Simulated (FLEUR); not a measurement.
## 3 ML Co on Ir(111), 3 substrate layers: anisotropy by force theorems

One state of 3 ML Co on Ir(111), 3 substrate layers is converged without symmetry. Force theorems then give its anisotropy.

Method: PBE; all-electron FLAPW film, Dirac cores, scalar-relativistic bands, in FLEUR MaX-R8.1.

## (1) The structure

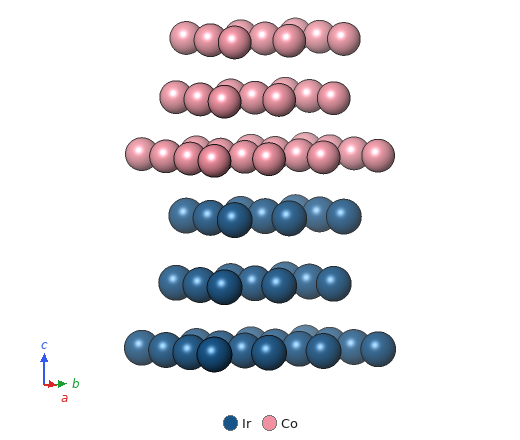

Start, viewed from the side, with the c axis up; iridium blue, cobalt pink. 3×3×1 cells are drawn. Some periodic images of atoms are drawn too.

The cell holds 6 atoms: 3 Ir and 3 Co. Cell: a = 2.715 Å, b = 2.715 Å, c = 24.412 Å, α = 90.0°, β = 90.0°, γ = 120.0°. Pseudomorphic film, hard-sphere layer spacings, unrelaxed. Vacuum lies along c.

Coordinates:

```
Ir Co
1.0
     2.71460    0.00000    0.00000
    -1.35730    2.35091    0.00000
     0.00000    0.00000   24.41192
Ir Co
3 3
Direct
  0.00000 0.00000 0.28675
  0.66667 0.33333 0.37754
  0.33333 0.66667 0.46833
  0.00000 0.00000 0.55368
  0.66667 0.33333 0.63347
  0.33333 0.66667 0.71325
```

## (2) Self-consistent state

The force theorems are single passes in this state's potential, so it has to be converged first.

No symmetry is used, so that later steps may turn the spins freely; k and −k are joined. FLEUR takes the sheet as a true film: the images along c are dropped, heights are typed in bohr, and the vacuum on both sides is semi-infinite. inpgen writes inp.xml from crystal.txt; cutoffs, mixing, functional, smearing and local orbitals are then set in the file. The k list scf (kpts.xml, not shown) is a Γ-centred 10×10×1 mesh; where the ranks do not divide the number of points, some are split in two of half the weight.

The input, inp.xml:

```
<?xml version="1.0" encoding="UTF-8" standalone="no"?>
<fleurInput fleurInputVersion="0.39">
   <comment>
      CoIr
   </comment>
   <calculationSetup>
      <cutoffs Kmax="3.66" Gmax="11.0" GmaxXC="11.0" numbands="0"/>
      <scfLoop itmax="150" minDistance="0.00002" maxIterBroyd="15" imix="Anderson" alpha="0.03" precondParam="0.0" spinf="2.0" sdNocoIR="T"/>
      <coreElectrons ctail="F" frcor="F" kcrel="0" coretail_lmax="0"/>
      <xcFunctional name="pbe" relativisticCorrections="F"/>
      <magnetism jspins="2" l_noco="F" l_ss="F">
         <qss>0.0 0.0 0.0</qss>
         <mtNocoParams l_mperp="F" l_mtNocoPot="F" l_relaxSQA="F" mag_mixing_scheme="0" mix_RelaxWeightOffD="1.0" l_constrained="F" mix_constr="1.0"/>
         <sourceFreeMag l_sourceFree="F" l_scaleMag="F" mag_scale="1.0"/>
      </magnetism>
      <soc l_soc="F" theta="0.0" phi="0.0" spav="F"/>
      <expertModes spex="0" secvar="F"/>
      <geometryOptimization l_f="F" forcealpha="1.0" forcemix="BFGS" epsdisp="0.00001" epsforce="0.00001"/>
      <ldaU l_linMix="F" mixParam="0.05" spinf="1.0"/>
   </calculationSetup>
   <cell>
      <bzIntegration valenceElectrons="96.0" mode="hist" fermiSmearingEnergy="0.00183747">
         <kPointListSelection listName="scf"/>
         <xi:include xmlns:xi="http://www.w3.org/2001/XInclude" href="kpts.xml"> </xi:include>
      </bzIntegration>
      <xi:include xmlns:xi="http://www.w3.org/2001/XInclude" href="sym.xml"> </xi:include>
      <filmLattice scale="1.0" dVac="25.36" dTilda="27.86">
         <bravaisMatrixFilm>
            <row-1>    5.1298510166768621    -0.0000001111158961</row-1>
            <row-2>   -2.5649254121041283     4.4425813536382073</row-2>
         </bravaisMatrixFilm>
         <vacuumEnergyParameters vacuum="1" spinUp="-.25" spinDown="-.25"/>
         <vacuumEnergyParameters vacuum="2" spinUp="-.25" spinDown="-.25"/>
      </filmLattice>
   </cell>
   <atomSpecies>
      <species name="Iridium (Ir)" element="Ir" atomicNumber="77">
         <mtSphere radius="2.44" gridPoints="807" logIncrement="0.017"/>
         <atomicCutoffs lmax="10" lnonsphr="8"/>
         <electronConfig flipSpins="F">
            <coreConfig>(1s1/2) (2s1/2) (2p1/2) (2p3/2) (3s1/2) (3p1/2) (3p3/2) (4s1/2) (3d3/2) (3d5/2) (4p1/2) (4p3/2) (5s1/2) (4d3/2) (4d5/2) (4f5/2) (4f7/2)</coreConfig>
            <valenceConfig>(5p1/2) (5p3/2) (6s1/2) (5d3/2) (5d5/2)</valenceConfig>
            <stateOccupation state="(5d3/2)" spinUp="1.400000" spinDown="1.400000"/>
            <stateOccupation state="(5d5/2)" spinUp="2.100000" spinDown="2.100000"/>
         </electronConfig>
         <energyParameters s="6" p="6" d="5" f="5"/>
         <lo type="SCLO" l="1" n="5" eDeriv="0"/>
      </species>
      <species name="Cobalt (Co2.000" element="Co" atomicNumber="27">
         <mtSphere radius="2.24" gridPoints="741" logIncrement="0.016"/>
         <atomicCutoffs lmax="8" lnonsphr="6"/>
         <electronConfig flipSpins="F">
            <coreConfig>(1s1/2) (2s1/2) (2p1/2) (2p3/2)</coreConfig>
            <valenceConfig>(3s1/2) (3p1/2) (3p3/2) (4s1/2) (3d3/2) (3d5/2)</valenceConfig>
            <stateOccupation state="(3d3/2)" spinUp="1.5" spinDown="1.3"/>
            <stateOccupation state="(3d5/2)" spinUp="3.0" spinDown="1.2"/>
         </electronConfig>
         <energyParameters s="4" p="4" d="3" f="4"/>
         <lo type="SCLO" l="0" n="3" eDeriv="0"/>
         <lo type="SCLO" l="1" n="3" eDeriv="0"/>
      </species>
   </atomSpecies>
   <atomGroups>
      <atomGroup species="Iridium (Ir)">
         <filmPos label="                   1">.0000000000 .0000000000 -9.8378477859</filmPos>
         <force calculate="T" relaxXYZ="TTT"/>
         <nocoParams  alpha="0.0" beta="0.0"/>
      </atomGroup>
      <atomGroup species="Iridium (Ir)">
         <filmPos label="                   2">-1.000/3.000 1.000/3.000 -5.6494448121</filmPos>
         <force calculate="T" relaxXYZ="TTT"/>
         <nocoParams  alpha="0.0" beta="0.0"/>
      </atomGroup>
      <atomGroup species="Iridium (Ir)">
         <filmPos label="                   3">1.000/3.000 -1.000/3.000 -1.4610418383</filmPos>
         <force calculate="T" relaxXYZ="TTT"/>
         <nocoParams  alpha="0.0" beta="0.0"/>
      </atomGroup>
      <atomGroup species="Cobalt (Co2.000">
         <filmPos label="                   4">.0000000000 .0000000000 2.4764961323</filmPos>
         <force calculate="T" relaxXYZ="TTT"/>
         <nocoParams  alpha="0.0" beta="0.0"/>
      </atomGroup>
      <atomGroup species="Cobalt (Co2.000">
         <filmPos label="                   5">-1.000/3.000 1.000/3.000 6.1571719591</filmPos>
         <force calculate="T" relaxXYZ="TTT"/>
         <nocoParams  alpha="0.0" beta="0.0"/>
      </atomGroup>
      <atomGroup species="Cobalt (Co2.000">
         <filmPos label="                   6">1.000/3.000 -1.000/3.000 9.8378477859</filmPos>
         <force calculate="T" relaxXYZ="TTT"/>
         <nocoParams  alpha="0.0" beta="0.0"/>
      </atomGroup>
   </atomGroups>
   <output dos="F" band="F" slice="F">
      <bandDOS minEnergy="-.5*Htr" maxEnergy="0.5*Htr" sigma="0.015" storeEVData="T"/>
      <plotting iplot="0" polar="F">
         <plot TwoD="T" vec1="  1.0  0.0  0.0" vec2="  0.0  1.0  0.0" vec3="  0.0  0.0  1.0" zero="  0.0  0.0 -0.5" file="plot"/>
      </plotting>
      <moessbauerParams electricFieldGradient="F" isomerShift="F" coreHyperfine="F" valenceHyperfine="F"/>
   </output>
</fleurInput>
```

The input, crystal.txt:

```
CoIr
&input film=T cartesian=F /
2.71460025339  -0.00000005880  0.00000000000
-1.35730007577  2.35091280996  0.00000000000
0.00000000000  0.00000000000  1.00000000000
1.8897261246
1.0 1.0 1.0

6
77 0.00000000000  0.00000000000  -9.83784778588
77 0.66666666667  0.33333333333  -5.64944481209
77 0.33333333333  0.66666666667  -1.46104183830
27 0.00000000000  0.00000000000  2.47649613228 : 2.000
27 0.66666666667  0.33333333333  6.15717195908 : 2.000
27 0.33333333333  0.66666666667  9.83784778588 : 2.000

&kpt div1=10 div2=10 div3=1 gamma=T /
```

Started as:

```sh
$ OMP_NUM_THREADS=1 inpgen -f crystal.txt -nosym -noco > inpgen.log  # inp.xml is then edited as shown
$ OMP_NUM_THREADS=1 mpirun -n 8 fleur_MPI > fleur.log
```

Output:

```text
Welcome to FLEUR        (www.flapw.de)
      MaX-Release 8.1          (www.max-centre.eu)

 ========== k-point set info ==========
 Selected k-point list: scf
 k-point list type: mesh
 0 x 0 x 0
 Number of k points: 56

 ------------Calculation Setup---------------------------
 Number of MPI-tasks      :            8
 Number of PE/node        :            8
 Number of OMP-threads    :            1
 k-points in parallel     :            8
 pe's per k-point         :            1
 No of k-point loops      :            7
 Eigenvalue solver        :       lapack
 Number of basis functions:          571
 Approximate size of matrices (H+S) per k-point:         0.010 GB
 --------------------------------------------------------
 Iteration:     1   Distance:      34.98055274 me/bohr^3
 Iteration:     2   Distance:      59.40083869 me/bohr^3
 Iteration:     3   Distance:      48.63630144 me/bohr^3
 Iteration:     4   Distance:      35.36153939 me/bohr^3
 Iteration:     5   Distance:      29.82612457 me/bohr^3
 Iteration:     6   Distance:      23.27482251 me/bohr^3
 Iteration:     7   Distance:      22.07524380 me/bohr^3
 Iteration:     8   Distance:      12.09426136 me/bohr^3
 Iteration:     9   Distance:      12.10796889 me/bohr^3
 Iteration:    10   Distance:       7.94630518 me/bohr^3
[... 55 iterations left out ...]
 Iteration:    66   Distance:       0.00031850 me/bohr^3
 Iteration:    67   Distance:       0.00016445 me/bohr^3
 Iteration:    68   Distance:       0.00019050 me/bohr^3
 Iteration:    69   Distance:       0.00003639 me/bohr^3
 Iteration:    70   Distance:       0.00002455 me/bohr^3
 Iteration:    71   Distance:       0.00002170 me/bohr^3
 Iteration:    72   Distance:       0.00007186 me/bohr^3
 Iteration:    73   Distance:       0.00002210 me/bohr^3
 Iteration:    74   Distance:       0.00002023 me/bohr^3
 Iteration:    75   Distance:       0.00001663 me/bohr^3

 ********************************************************************
 Run finished successfully
 Stop message:
   all done
 ********************************************************************

--- out.xml (last complete iteration) ---
<iteration numberForCurrentRun="   75" overallNumber="   75">
         [... left out ...]
         <bandgap value="0.0000000000" units="eV"/>
         <sumValenceSingleParticleEnergies value="-114.4777286488" units="Htr"/>
         <FermiEnergy value="-0.1691729646" units="Htr"/>
         <valenceDensity>
            <mtCharges spin="1">
               <mtCharge atomType="1" total="6.5432837" s="0.2343800" p="3.1486692" d="3.1269492" f="0.0257813"/>
               <mtCharge atomType="2" total="6.6135754" s="0.2321093" p="3.1924755" d="3.1393739" f="0.0392874"/>
               <mtCharge atomType="3" total="6.6907197" s="0.2384724" p="3.1866341" d="3.2227731" f="0.0336060"/>
               <mtCharge atomType="4" total="8.7488045" s="1.1790955" p="3.1553350" d="4.4010369" f="0.0103802"/>
               <mtCharge atomType="5" total="8.7995840" s="1.1788545" p="3.1361340" d="4.4736214" f="0.0084472"/>
               <mtCharge atomType="6" total="8.7675579" s="1.1751472" p="3.0940257" d="4.4915759" f="0.0052195"/>
            </mtCharges>
            <mtCharges spin="2">
               <mtCharge atomType="1" total="6.6269493" s="0.2359324" p="3.1484378" d="3.2089364" f="0.0260699"/>
               <mtCharge atomType="2" total="6.6865034" s="0.2336802" p="3.1920989" d="3.2115226" f="0.0389026"/>
               <mtCharge atomType="3" total="6.6046335" s="0.2414419" p="3.1924071" d="3.1277847" f="0.0339254"/>
               <mtCharge atomType="4" total="7.0279751" s="1.1800773" p="3.1719470" d="2.6629456" f="0.0102118"/>
               <mtCharge atomType="5" total="6.9408949" s="1.1842381" p="3.1720020" d="2.5739643" f="0.0084341"/>
               <mtCharge atomType="6" total="6.8659809" s="1.1781585" p="3.1209727" d="2.5600908" f="0.0053898"/>
            </mtCharges>
            <spinDependentCharge spin="1" total="50.5895100" interstitial="4.3228626" mtSpheres="46.1635252" vacuum1="0.0395192" vacuum2="0.0636031"/>
            <spinDependentCharge spin="2" total="45.4104903" interstitial="4.5493004" mtSpheres="40.7529370" vacuum1="0.0409438" vacuum2="0.0673091"/>
            <totalCharge value="96.0000002866"/>
         </valenceDensity>
         [... left out ...]
         <allElectronCharges>
            <spinDependentCharge spin="1" total="158.5895100" interstitial="4.3265476" mtSpheres="154.1598401" vacuum1="0.0395192" vacuum2="0.0636031"/>
            <spinDependentCharge spin="2" total="153.4104903" interstitial="4.5529882" mtSpheres="148.7492492" vacuum1="0.0409438" vacuum2="0.0673091"/>
            <totalCharge value="312.0000003216"/>
         </allElectronCharges>
         <magneticMomentsInMTSpheres units="muBohr">
            <globalMagMoment atomType="1" vec="0.00000   0.00000  -0.08366"/>
            <localMagMoment atomType="1" vec="0.00000   0.00000  -0.08366"/>
            <globalMagMoment atomType="2" vec="0.00000   0.00000  -0.07293"/>
            <localMagMoment atomType="2" vec="0.00000   0.00000  -0.07293"/>
            <globalMagMoment atomType="3" vec="0.00000   0.00000   0.08609"/>
            <localMagMoment atomType="3" vec="0.00000   0.00000   0.08609"/>
            <globalMagMoment atomType="4" vec="0.00000   0.00000   1.72083"/>
            <localMagMoment atomType="4" vec="0.00000   0.00000   1.72083"/>
            <globalMagMoment atomType="5" vec="0.00000   0.00000   1.85869"/>
            <localMagMoment atomType="5" vec="0.00000   0.00000   1.85869"/>
            <globalMagMoment atomType="6" vec="0.00000   0.00000   1.90158"/>
            <localMagMoment atomType="6" vec="0.00000   0.00000   1.90158"/>
         </magneticMomentsInMTSpheres>
         <moessbauerParams unitsHFF="kG" unitsIS="e/bohr^3" unitsEFG="Htr/bohr^2">
         </moessbauerParams>
         <totalEnergy value="   -57754.7731180640" units="Htr">
            <sumOfEigenvalues value="   -35462.4727968386">
               <coreElectrons value="-35347.9950681898"/>
               <valenceElectrons value="-114.4777286488"/>
            </sumOfEigenvalues>
            <densityCoulombPotentialIntegral value="-99166.6597606136"/>
            <densityEffectivePotentialIntegral value="-100769.9025815583"/>
            <chargeDenXCDenIntegral value="-1226.5252387025"/>
            <FockExchangeEnergyValence value="0.0000000000"/>
            <FockExchangeEnergyCore value="0.0000000000"/>
            <atomTypeDependentContributions atomType="1">
               <electronNucleiInteractionDifferentMTs value="22392.6742313870"/>
               <MadelungTerm value="-20.5001189876"/>
            </atomTypeDependentContributions>
            <atomTypeDependentContributions atomType="2">
               <electronNucleiInteractionDifferentMTs value="22395.0416342179"/>
               <MadelungTerm value="-17.2994621428"/>
            </atomTypeDependentContributions>
            <atomTypeDependentContributions atomType="3">
               <electronNucleiInteractionDifferentMTs value="22394.9516737537"/>
               <MadelungTerm value="-17.7500844892"/>
            </atomTypeDependentContributions>
            <atomTypeDependentContributions atomType="4">
               <electronNucleiInteractionDifferentMTs value="1666.5740368683"/>
               <MadelungTerm value="-4.7951238280"/>
            </atomTypeDependentContributions>
            <atomTypeDependentContributions atomType="5">
               <electronNucleiInteractionDifferentMTs value="1666.2974153321"/>
               <MadelungTerm value="-5.0348084404"/>
            </atomTypeDependentContributions>
            <atomTypeDependentContributions atomType="6">
               <electronNucleiInteractionDifferentMTs value="1665.6604314216"/>
               <MadelungTerm value="-5.7687629060"/>
            </atomTypeDependentContributions>
            <tkbTimesEntropy value="0.0022460499"/>
            <freeEnergy value="-57754.7753641139"/>
            <extrapolationTo0K value="-57754.7742410890"/>
         </totalEnergy>
         <densityConvergence units="me/bohr^3">
            <chargeDensity spin="1" distance="0.0000110923"/>
            <chargeDensity spin="2" distance="0.0000095957"/>
            <overallChargeDensity distance="0.0000124025"/>
            <spinDensity distance="0.0000166257"/>
         </densityConvergence>
      </iteration>
```

Run time: 9.9 min. Hardware: 8 MPI ranks of Arm Neoverse V2, shared host; peak memory 2.2 GiB; 80 min of CPU time.

Spin moment in the muffin-tin sphere by atom:

| atom | spin moment in the muffin-tin sphere (μB) |
| --- | --- |
| Ir1 | -0.08 |
| Ir2 | -0.07 |
| Ir3 | 0.09 |
| Co4 | 1.72 |
| Co5 | 1.86 |
| Co6 | 1.90 |

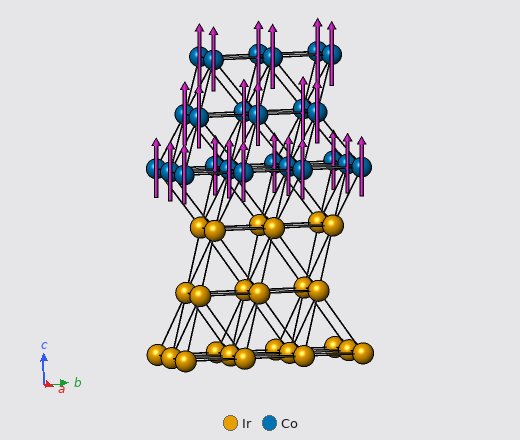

Spin moment in the muffin-tin sphere as arrows, the longest 1.90 μB. Up and down stand for the sign. Arrows give size and sign along the axis of quantisation, drawn up and down the page. 2×3×1 cells are drawn. Some periodic images of atoms are drawn too.

This step gave:

```
free energy                                                       : -1571587.5000 eV
program's band gap on this mesh (in a metal only a level spacing) : 0 eV
magnetization                                                     : 5.179 μB
final state                                                       : ferromagnetic, with opposed induced moments
```

After 75 cycles the largest moment stands at 1.90 μB.

## (3) Energy against the direction of the moments, rung 1

Anisotropy is a small difference, so it is taken from sums over occupied states at a frozen potential, where most errors cancel.

One pass with spin–orbit coupling for each direction, from the saved density. The k list mae (kpts.xml, not shown) is a Γ-centred 17×17×1 mesh.

Edit inp.xml of step 2 so:

```diff
@@ -6,4 +6,4 @@
    <calculationSetup>
-      <cutoffs Kmax="3.66" Gmax="11.0" GmaxXC="11.0" numbands="0"/>
-      <scfLoop itmax="150" minDistance="0.00002" maxIterBroyd="15" imix="Anderson" alpha="0.03" precondParam="0.0" spinf="2.0" sdNocoIR="T"/>
+      <cutoffs Kmax="3.66" Gmax="11.0" GmaxXC="11.0" numbands="192"/>
+      <scfLoop itmax="1" minDistance="0.00002" maxIterBroyd="15" imix="Anderson" alpha="0.03" precondParam="0.0" spinf="2.0" sdNocoIR="T"/>
       <coreElectrons ctail="F" frcor="F" kcrel="0" coretail_lmax="0"/>
@@ -15,3 +15,3 @@
       </magnetism>
-      <soc l_soc="F" theta="0.0" phi="0.0" spav="F"/>
+      <soc l_soc="T" theta="0.0" phi="0.0" spav="F"/>
       <expertModes spex="0" secvar="F"/>
@@ -22,3 +22,3 @@
       <bzIntegration valenceElectrons="96.0" mode="hist" fermiSmearingEnergy="0.00183747">
-         <kPointListSelection listName="scf"/>
+         <kPointListSelection listName="mae"/>
          <xi:include xmlns:xi="http://www.w3.org/2001/XInclude" href="kpts.xml"> </xi:include>
@@ -101,2 +101,5 @@
    </output>
+   <forceTheorem>
+      <MAE theta="0.0 1.5707963 1.5707963" phi="0.0 0.0 1.5707963"/>
+   </forceTheorem>
 </fleurInput>
```

Started as:

```sh
$ OMP_NUM_THREADS=1 mpirun -n 8 fleur_MPI -warn_only > fleur.log
```

Output:

```text
[banner, memory and clock lines left out]
Welcome to FLEUR        (www.flapw.de)
      MaX-Release 8.1          (www.max-centre.eu)

 ========== k-point set info ==========
 Selected k-point list: mae
 k-point list type: mesh
 0 x 0 x 0
 Number of k points: 296

 [... set-up left out ...]
 ********************************************************************
 Run finished successfully
 Stop message:
   Forcetheorem MAE
 ********************************************************************

--- out.xml (force theorem) ---
<Forcetheorem_MAE Angles="3" units="Htr">
            <Angle theta="0.0000000" phi="0.0000000" ev-sum="-114.601174712"/>
            <Angle theta="1.5707963" phi="0.0000000" ev-sum="-114.601135188"/>
            <Angle theta="1.5707963" phi="1.5707963" ev-sum="-114.601135102"/>
         </Forcetheorem_MAE>
```

Run time: 3.1 min. Hardware: 8 MPI ranks; peak memory 3.5 GiB.

Anisotropy energies, by row:

| axis | x | y | z | band energy less the first axis' (meV a cell) |
| --- | --- | --- | --- | --- |
| z | 0 | 0 | 1 | 0 |
| x | 1 | 0 | 0 | 1.075 |
| y | 0 | 1 | 0 | 1.078 |

Shape anisotropy is not in these numbers.

## (4) Energy against the direction of the moments, rung 2

A second rung shows how far the first can be trusted.

The k list mae (kpts.xml, not shown) is a Γ-centred 27×27×1 mesh.

inp.xml is that of step 3.

Output:

```text
[banner, memory and clock lines left out]
Welcome to FLEUR        (www.flapw.de)
      MaX-Release 8.1          (www.max-centre.eu)

 ========== k-point set info ==========
 Selected k-point list: mae
 k-point list type: mesh
 0 x 0 x 0
 Number of k points: 736

 [... set-up left out ...]
 ********************************************************************
 Run finished successfully
 Stop message:
   Forcetheorem MAE
 ********************************************************************

--- out.xml (force theorem) ---
<Forcetheorem_MAE Angles="3" units="Htr">
            <Angle theta="0.0000000" phi="0.0000000" ev-sum="-114.601108321"/>
            <Angle theta="1.5707963" phi="0.0000000" ev-sum="-114.601075769"/>
            <Angle theta="1.5707963" phi="1.5707963" ev-sum="-114.601075743"/>
         </Forcetheorem_MAE>
```

Elapsed: 7.4 min, on 8 MPI ranks; peak memory 6.5 GiB.

Anisotropy energies, by row:

| axis | x | y | z | band energy less the first axis' (meV a cell) |
| --- | --- | --- | --- | --- |
| z | 0 | 0 | 1 | 0 |
| x | 1 | 0 | 0 | 0.8858 |
| y | 0 | 1 | 0 | 0.8865 |

(Continued in part 2 of 2.)

[Logs and program files are shortened in this print: banners, set-up blocks, solver, clock and traceback lines can be left out without a mark of their own.]

[Logs are printed without paths, hosts, clocks, repeated set-up lines and the standing remarks that a program may print on its own settings, such as how far it seeks lower states.]

[Hosts, paths, dates, database ids (printed as entryN), source tags and the programs' standing remarks are cut or masked in the printed files.]

[Where a cell is said to come from a database of computed structures, the database is the Materials Project.]
